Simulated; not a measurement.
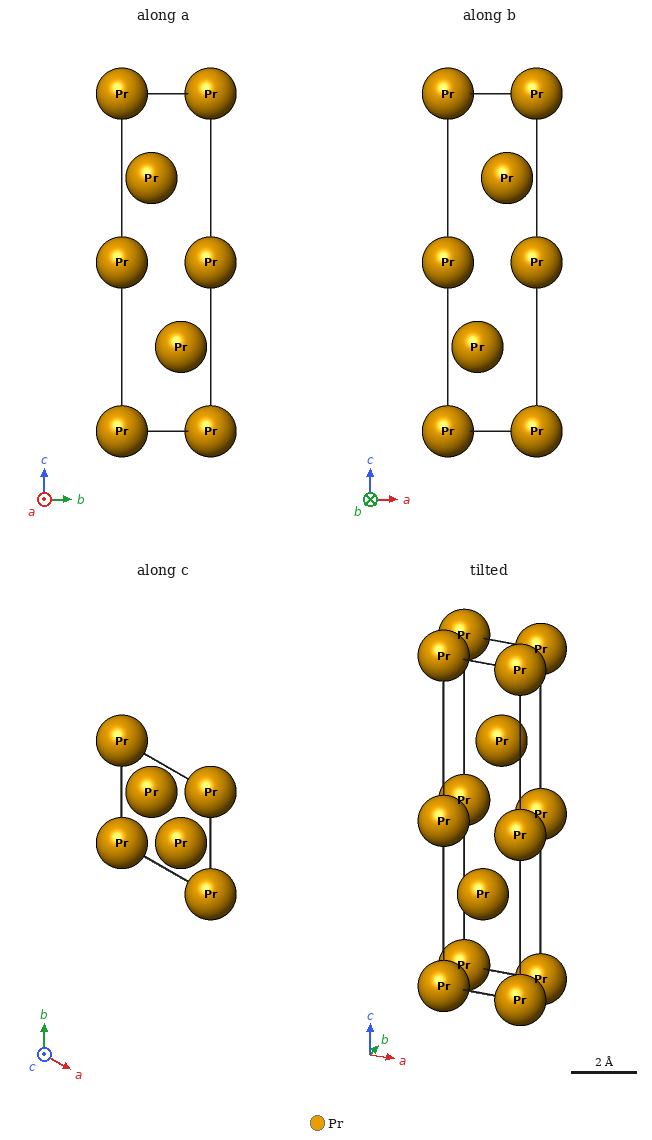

This spheres-only model is shown along the a axis, along the b axis, along the c axis and slightly off an axis. The frame is the conventional unit cell; atoms at its boundary are shown with their periodic copies.

Lattice parameters: a = 3.196 Å, b = 3.196 Å, c = 10.540 Å, α = 90.00°, β = 90.00°, γ = 120.00°.

Set out the cell and atoms as a table of Wyckoff sites.

Answer. Space group P6_3/mmc (No. 194).
| atom | site | x | y | z |
| --- | --- | --- | --- | --- |
| Pr | 2a | 0.0000 | 0.0000 | 0.0000 |
| Pr | 2c | 0.3333 | 0.6667 | 0.2500 |

Origin of the cell: a structure type known for this element. Earlier steps of the study may have refined or changed the cell and positions. It was the input of a calculation with the program.

Time and hardware: the PBEsol single point behind this (4 atoms in its input) took 28 s of wall time on 4 threads (processor not recorded). The program was a development build.
